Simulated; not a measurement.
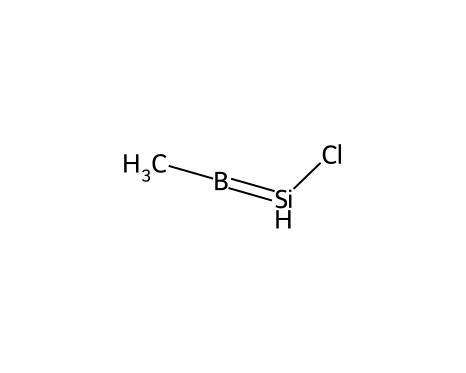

The picture comes from a calculation with the program.

Transcribe the drawing into SMILES.

C/B=[SiH]/Cl

Give the formula, hydrogens included.

CH4BClSi.

An optimisation with PBE0-D4/def2-TZVP gave a structure of which point group?

C1.

The PBE0-D4/def2-TZVP relaxation behind this (8 atoms in its input) took 2.4 min on 2 threads of Intel Xeon Platinum 8259CL. The host was shared, so the time is rough. The program was a development build.
